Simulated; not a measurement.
Geometry relaxation, with input and output: Si$_{10}$H$_{5}$Cl (part 3 of 3)

Si$_{10}$H$_{5}$Cl (slab, 32 atoms in the cell); DFT PBE, scalar-relativistic, plane waves, PAW, PAW set soft_1, no spin polarisation; cutoff 420 eV, 2×2×1 k-mesh, Fermi–Dirac smearing of 0.02 eV. The input holds or restrains some coordinates. It belongs to a series of runs on one base structure; here: end point A relaxed.

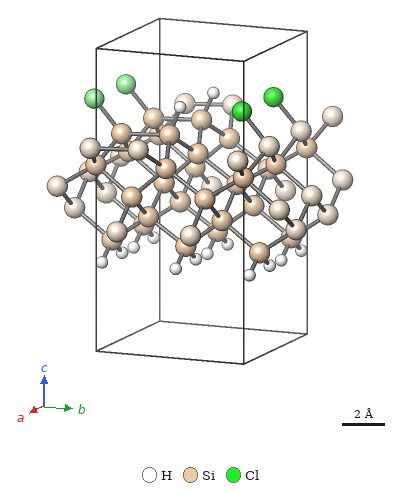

The geometry at step 12 of the log (ball-and-stick view of the cell of the calculation, with the vacuum cut short, seen slightly off an axis; neighbours outside the cell are drawn fainter).

## Trajectory as extended XYZ, continued
```
32
Lattice="7.6792 0.0000 0.0000 0.0000 7.6792 0.0000 0.0000 0.0000 18.2544" Properties=species:S:1:pos:R:3:forces:R:3 step=4 energy=-15028.53553
H     3.1438    0.0000    1.0000   -0.6157  -0.0841  -0.0067
H     0.6958    0.0000    1.0000    0.6215  -0.0837  -0.0093
H     6.9834    0.0000    1.0000   -0.6235  -0.0938  -0.0093
H     4.5354    0.0000    1.0000    0.6163  -0.0878  -0.0048
H     3.1438    3.8396    1.0000   -0.6236   0.0453  -0.0054
H     0.6958    3.8396    1.0000    0.6224   0.0428  -0.0041
H     6.9834    3.8396    1.0000   -0.6314   0.0851  -0.0196
H     4.5354    3.8396    1.0000    0.6213   0.0688  -0.0055
Si    1.9198    0.0000    1.8655   -0.0149  -0.2580  -0.2195
Si    5.7594    0.0000    1.8655    0.0154  -0.2380  -0.2229
Si    1.9198    3.8396    1.8655   -0.0019   0.0655  -0.0617
Si    5.7594    3.8396    1.8655    0.0506   0.1526  -0.1661
Si    1.9232    1.8997    3.1670    0.0106   0.0997  -0.0571
Si    5.7611    1.9108    3.1521   -0.0176   0.0669  -0.0568
Si    1.9212    5.7576    3.2441    0.0045  -0.0736   0.0555
Si    5.7590    5.7592    3.2471   -0.0090  -0.0456   0.0950
Si   -0.0108    1.9086    4.4720    0.1016  -0.0970   0.0071
Si    3.8579    1.9086    4.4719   -0.0007  -0.1150  -0.0088
Si    0.0024    5.7309    4.6411    0.0521   0.0492   0.0357
Si    3.8386    5.7312    4.6398   -0.0379   0.0556   0.0337
Si    0.0724    0.0260    5.9466    0.0369  -0.2399  -0.3269
Si    3.7913    0.0227    5.9433   -0.0767  -0.2218  -0.3065
Si    0.0123    3.7384    5.9081   -0.0448  -0.1740   0.2565
Si    3.8199    3.7409    5.9066    0.0270  -0.1517   0.2615
Si    1.9394    0.6101    7.2092    0.2290  -0.1480   0.3836
Si    5.7698    0.6880    6.8684    0.0370   0.0117   0.1804
Si    1.9167    3.0665    7.1249    0.0278   0.0466   0.2305
Si    5.7544    3.0973    7.0791    0.0048   0.0761   0.1412
H     1.9119    3.6535    8.4950   -0.0085  -0.0168   0.1159
H     5.7460    3.4658    8.5108    0.0005  -0.0975   0.2365
Cl    3.7056    6.2020    8.6933   -1.1164   0.8968  -0.4118
Cl    6.0569    6.0060    8.9372    0.7433   0.4636  -0.1314
32
Lattice="7.6792 0.0000 0.0000 0.0000 7.6792 0.0000 0.0000 0.0000 18.2544" Properties=species:S:1:pos:R:3:forces:R:3 step=6 energy=-15029.64968
H     3.1438    0.0000    1.0000   -0.6196  -0.0989  -0.0090
H     0.6958    0.0000    1.0000    0.6202  -0.0918  -0.0054
H     6.9834    0.0000    1.0000   -0.6202  -0.1098  -0.0044
H     4.5354    0.0000    1.0000    0.6066  -0.0981   0.0081
H     3.1438    3.8396    1.0000   -0.6269   0.0618  -0.0221
H     0.6958    3.8396    1.0000    0.6199   0.0532  -0.0136
H     6.9834    3.8396    1.0000   -0.6252   0.0916  -0.0204
H     4.5354    3.8396    1.0000    0.5983   0.0444   0.0211
Si    1.9198    0.0000    1.8655   -0.0021  -0.2960  -0.1540
Si    5.7594    0.0000    1.8655    0.0340  -0.2825  -0.1367
Si    1.9198    3.8396    1.8655    0.0115   0.0778  -0.1155
Si    5.7594    3.8396    1.8655    0.1327   0.2205  -0.1442
Si    1.9301    1.9039    3.1601    0.0300   0.1687  -0.0050
Si    5.7671    1.9133    3.1497   -0.0201  -0.0240   0.0629
Si    1.9227    5.7502    3.2515    0.0024  -0.0871   0.0165
Si    5.7605    5.7540    3.2622   -0.0078  -0.0603   0.0648
Si    0.0028    1.8945    4.4740    0.3243  -0.1622   0.0593
Si    3.8633    1.8960    4.4703   -0.0652  -0.2113  -0.0067
Si    0.0099    5.7021    4.6581    0.1119   0.0065   0.0377
Si    3.8359    5.7031    4.6539   -0.0687   0.0195   0.0218
Si    0.0948   -0.0002    5.9424   -0.1450  -0.1266  -0.1322
Si    3.7931   -0.0015    5.9284    0.0127   0.1187  -0.3445
Si    0.0150    3.7028    5.9466   -0.0743  -0.1409   0.2220
Si    3.8233    3.7080    5.9433    0.0712  -0.1347   0.1890
Si    1.9690    0.5669    7.2498    0.6951  -0.6137   0.1133
Si    5.7810    0.6633    6.8703    0.1337  -0.5889   0.8960
Si    1.9227    3.0486    7.1844    0.0733   0.1200   0.3135
Si    5.7572    3.0958    7.1424    0.0336  -0.0496   0.1337
H     1.9115    3.6520    8.5482    0.0021  -0.0507   0.0973
H     5.7489    3.4507    8.5821    0.0067  -0.0403   0.1568
Cl    3.4560    6.4710    8.5722   -1.7955   1.3416  -0.5406
Cl    6.1575    6.1800    8.8548    0.5505   0.9437  -0.7623
32
Lattice="7.6792 0.0000 0.0000 0.0000 7.6792 0.0000 0.0000 0.0000 18.2544" Properties=species:S:1:pos:R:3:forces:R:3 step=9 energy=-15032.07938
H     3.1438    0.0000    1.0000   -0.6257  -0.1234  -0.0188
H     0.6958    0.0000    1.0000    0.6122  -0.0969   0.0032
H     6.9834    0.0000    1.0000   -0.6257  -0.1256  -0.0168
H     4.5354    0.0000    1.0000    0.6072  -0.0976   0.0130
H     3.1438    3.8396    1.0000   -0.6336   0.0759  -0.0348
H     0.6958    3.8396    1.0000    0.6143   0.0483  -0.0073
H     6.9834    3.8396    1.0000   -0.6366   0.1039  -0.0427
H     4.5354    3.8396    1.0000    0.6002   0.0309   0.0272
Si    1.9198    0.0000    1.8655    0.0318  -0.2853  -0.0318
Si    5.7594    0.0000    1.8655    0.0583  -0.3059   0.0276
Si    1.9198    3.8396    1.8655    0.0399   0.1548  -0.2204
Si    5.7594    3.8396    1.8655    0.1938   0.1620  -0.0660
Si    1.9456    1.9189    3.1523    0.0317  -0.0053   0.0089
Si    5.7933    1.9132    3.1616    0.1386   0.0276   0.0150
Si    1.9245    5.7375    3.2591    0.0023  -0.0303   0.0357
Si    5.7659    5.7429    3.2772    0.0262  -0.0431   0.0072
Si    0.0518    1.8607    4.4906    0.0291  -0.1244   0.0733
Si    3.8749    1.8876    4.4517    0.0676   0.0263  -0.0220
Si    0.0231    5.6729    4.6809   -0.0174  -0.0777   0.0449
Si    3.8358    5.6801    4.6669    0.0562  -0.0603   0.0183
Si    0.0850   -0.0235    5.9479   -0.0042   0.2173  -0.1513
Si    3.8480    0.0231    5.8546    0.2259   0.2001  -0.3548
Si    0.0184    3.6566    5.9961    0.0745  -0.1206   0.0895
Si    3.8433    3.6678    5.9836    0.0324  -0.0869   0.1007
Si    2.0364    0.5191    7.1987    0.1176  -0.0028  -0.2724
Si    5.8068    0.5148    7.0629    0.2268  -0.7261   0.6350
Si    1.9421    3.0317    7.2471    0.0295  -0.1850  -0.0430
Si    5.7680    3.0331    7.2064    0.0367  -0.3513   0.1063
H     1.9180    3.6369    8.6085    0.0394  -0.0470   0.1636
H     5.7565    3.4644    8.6337    0.0089   0.0413   0.0826
Cl    2.9779    6.7784    8.5445   -1.1004   0.4881   0.4498
Cl    6.2383    6.5123    8.6100   -0.2576   1.3193  -0.6215
32
Lattice="7.6792 0.0000 0.0000 0.0000 7.6792 0.0000 0.0000 0.0000 18.2544" Properties=species:S:1:pos:R:3:forces:R:3 step=12 energy=-15033.00916
H     3.1438    0.0000    1.0000   -0.6292  -0.1252  -0.0220
H     0.6958    0.0000    1.0000    0.6072  -0.0892   0.0172
H     6.9834    0.0000    1.0000   -0.6302  -0.1263  -0.0267
H     4.5354    0.0000    1.0000    0.6067  -0.0870   0.0228
H     3.1438    3.8396    1.0000   -0.6352   0.0789  -0.0361
H     0.6958    3.8396    1.0000    0.6100   0.0501   0.0042
H     6.9834    3.8396    1.0000   -0.6395   0.1020  -0.0522
H     4.5354    3.8396    1.0000    0.6034   0.0313   0.0274
Si    1.9198    0.0000    1.8655    0.0656  -0.3320   0.0460
Si    5.7594    0.0000    1.8655    0.0879  -0.3265   0.0659
Si    1.9198    3.8396    1.8655    0.0584   0.1861  -0.1844
Si    5.7594    3.8396    1.8655    0.1869   0.1957  -0.1132
Si    1.9585    1.9208    3.1540    0.0304  -0.0231  -0.0025
Si    5.8138    1.9186    3.1582    0.0432  -0.0084  -0.0186
Si    1.9307    5.7337    3.2716    0.0024   0.0080   0.0207
Si    5.7743    5.7380    3.2785    0.0126  -0.0114  -0.0007
Si    0.0603    1.8744    4.4868   -0.0413   0.0235  -0.0435
Si    3.8931    1.9125    4.4499   -0.0036   0.0675  -0.0211
Si    0.0230    5.6674    4.6926   -0.0126  -0.0472   0.0260
Si    3.8523    5.6783    4.6786    0.0399  -0.0501   0.0213
Si    0.0665    0.0099    5.9117    0.0448   0.0113  -0.0391
Si    3.8848    0.0483    5.8356    0.0715  -0.0712   0.0624
Si    0.0246    3.6482    6.0175    0.0352   0.0304  -0.0301
Si    3.8671    3.6667    6.0125    0.0081   0.0075  -0.0512
Si    2.0196    0.5569    7.1362    0.0165   0.0093  -0.0276
Si    5.8150    0.5221    7.1080    0.0022   0.0188   0.0557
Si    1.9524    3.0227    7.2419    0.0037  -0.0008  -0.0200
Si    5.7825    2.9995    7.2360    0.0198  -0.0669   0.0551
H     1.9384    3.6352    8.6095    0.0277  -0.1326   0.0680
H     5.7682    3.5457    8.6330    0.0215  -0.0785   0.0101
Cl    2.4985    7.0033    8.7870   -0.4700   0.3332   0.1357
Cl    6.0584    6.8865    8.7555   -0.1431   0.4201   0.0494
32
Lattice="7.6792 0.0000 0.0000 0.0000 7.6792 0.0000 0.0000 0.0000 18.2544" Properties=species:S:1:pos:R:3:forces:R:3 step=14 energy=-15033.29598
H     3.1438    0.0000    1.0000   -0.6281  -0.1152  -0.0171
H     0.6958    0.0000    1.0000    0.6109  -0.0877   0.0158
H     6.9834    0.0000    1.0000   -0.6287  -0.1145  -0.0206
H     4.5354    0.0000    1.0000    0.6109  -0.0870   0.0180
H     3.1438    3.8396    1.0000   -0.6322   0.0813  -0.0293
H     0.6958    3.8396    1.0000    0.6127   0.0576   0.0055
H     6.9834    3.8396    1.0000   -0.6341   0.0916  -0.0379
H     4.5354    3.8396    1.0000    0.6095   0.0488   0.0166
Si    1.9198    0.0000    1.8655    0.0564  -0.3275   0.0420
Si    5.7594    0.0000    1.8655    0.0678  -0.3253   0.0364
Si    1.9198    3.8396    1.8655    0.0568   0.2202  -0.1137
Si    5.7594    3.8396    1.8655    0.1187   0.2278  -0.1064
Si    1.9517    1.9195    3.1563   -0.0074  -0.0006  -0.0033
Si    5.7989    1.9193    3.1560   -0.0161  -0.0070  -0.0019
Si    1.9298    5.7417    3.2772   -0.0037  -0.0186  -0.0022
Si    5.7725    5.7431    3.2776   -0.0040  -0.0136  -0.0015
Si    0.0399    1.8946    4.4776    0.0037   0.0153  -0.0143
Si    3.8799    1.9138    4.4615   -0.0096   0.0040   0.0045
Si    0.0150    5.6874    4.6934    0.0136   0.0233  -0.0041
Si    3.8540    5.6925    4.6850    0.0136   0.0128   0.0001
Si    0.0457    0.0386    5.9105   -0.0069  -0.0456   0.0102
Si    3.8773    0.0535    5.8766    0.0112  -0.0501   0.0405
Si    0.0189    3.6757    6.0021   -0.0048   0.0248   0.0186
Si    3.8629    3.6854    6.0005    0.0003   0.0106   0.0079
Si    1.9815    0.6092    7.1343    0.0106   0.0028   0.0451
Si    5.8005    0.5902    7.1256    0.0122  -0.0026   0.0668
Si    1.9426    3.0528    7.2252    0.0154   0.0402   0.0069
Si    5.7787    3.0347    7.2287    0.0122   0.0509   0.0048
H     1.9390    3.6149    8.6185    0.0104  -0.0956  -0.0168
H     5.7725    3.5743    8.6303    0.0118  -0.0684  -0.0216
Cl    2.2078    7.2265    8.9327   -0.2106   0.2067   0.0356
Cl    5.9237    7.1654    8.9117   -0.0724   0.2404   0.0161
32
Lattice="7.6792 0.0000 0.0000 0.0000 7.6792 0.0000 0.0000 0.0000 18.2544" Properties=species:S:1:pos:R:3:forces:R:3 step=17 energy=-15033.43856
H     3.1438    0.0000    1.0000   -0.6224  -0.0819  -0.0012
H     0.6958    0.0000    1.0000    0.6221  -0.0793  -0.0005
H     6.9834    0.0000    1.0000   -0.6224  -0.0819  -0.0014
H     4.5354    0.0000    1.0000    0.6221  -0.0793  -0.0004
H     3.1438    3.8396    1.0000   -0.6217   0.0822  -0.0045
H     0.6958    3.8396    1.0000    0.6214   0.0797  -0.0039
H     6.9834    3.8396    1.0000   -0.6217   0.0825  -0.0048
H     4.5354    3.8396    1.0000    0.6213   0.0794  -0.0035
Si    1.9198    0.0000    1.8655    0.0002  -0.2485   0.0189
Si    5.7594    0.0000    1.8655    0.0004  -0.2480   0.0182
Si    1.9198    3.8396    1.8655   -0.0006   0.2435  -0.0019
Si    5.7594    3.8396    1.8655    0.0016   0.2426  -0.0006
Si    1.9218    1.9205    3.1653   -0.0010  -0.0030   0.0037
Si    5.7617    1.9204    3.1654   -0.0021  -0.0018   0.0030
Si    1.9192    5.7584    3.2767    0.0000  -0.0022   0.0001
Si    5.7590    5.7586    3.2767   -0.0008  -0.0023   0.0001
Si    0.0022    1.9297    4.4880   -0.0065   0.0007  -0.0088
Si    3.8417    1.9302    4.4875   -0.0050   0.0004  -0.0071
Si   -0.0008    5.7541    4.6898   -0.0006   0.0038  -0.0057
Si    3.8389    5.7539    4.6895   -0.0010   0.0038  -0.0052
Si   -0.0027    0.0891    5.9535    0.0034   0.0053   0.0000
Si    3.8365    0.0893    5.9523    0.0028   0.0067   0.0015
Si   -0.0020    3.7501    5.9750    0.0013   0.0077  -0.0071
Si    3.8380    3.7503    5.9753    0.0017   0.0073  -0.0086
Si    1.9172    0.7219    7.1670    0.0032  -0.0013  -0.0217
Si    5.7561    0.7207    7.1665    0.0029  -0.0005  -0.0192
Si    1.9176    3.1429    7.1950    0.0002  -0.0055   0.0076
Si    5.7573    3.1420    7.1957   -0.0002  -0.0059   0.0060
H     1.9160    3.6404    8.6099    0.0035   0.0029  -0.0040
H     5.7564    3.6389    8.6108    0.0028   0.0036  -0.0045
Cl    1.9245    7.6306    9.1085   -0.0044  -0.0067   0.0281
Cl    5.7605    7.6252    9.1066   -0.0005  -0.0039   0.0273
```

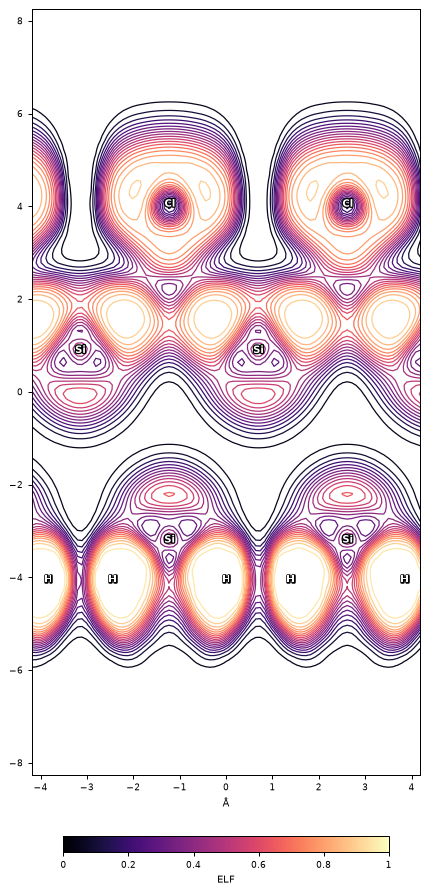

Electron localisation function on the (010) plane of the calculation cell, a cut from vacuum to vacuum. Si–H (1.50 Å): the ELF climbs to about 1 towards the hydrogen, as it does in any bond to H (a covalent bond by its length). The fields are those of the smooth PAW valence density.

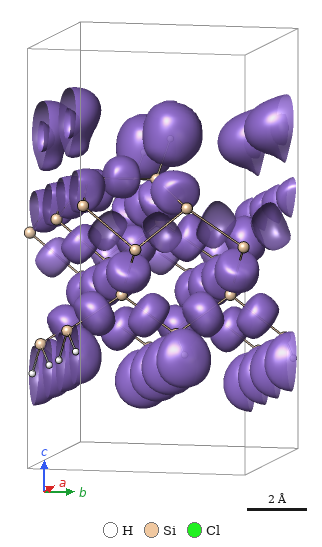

Isosurface of the ELF at 0.75 (purple), seen at an oblique angle. Only the valence region is drawn (cores and ρ < 0.01 e/Å³ removed). Sticks mark near contacts. Profiles from the grid: Si–H (1.50 Å): the ELF climbs to about 1 towards the hydrogen; a covalent bond by its length. Si–Cl (2.09 Å): the ELF peaks at about 0.85 between the atoms (a shared but strongly polarised pair).

## Results in brief

```csv
quantity,value
outcome,converged under the restraints of the input
electrons treated,104
free energy,−15033.4386 eV
Fermi energy,0.069 eV
gap on the k-point mesh,1.30 eV
final volume,1076.46 Å³
"largest force (length of the vector) at the end, held atoms and coordinates included",0.628 eV/Å
hardware,"2 threads of Arm Neoverse N1, 24 GiB of memory available, shared host"
wall time,5.5 min (CPU time 11 min)
peak memory,1.5 GiB
```

Warnings of the run: the exchange-correlation potential is rough where the density is thin.
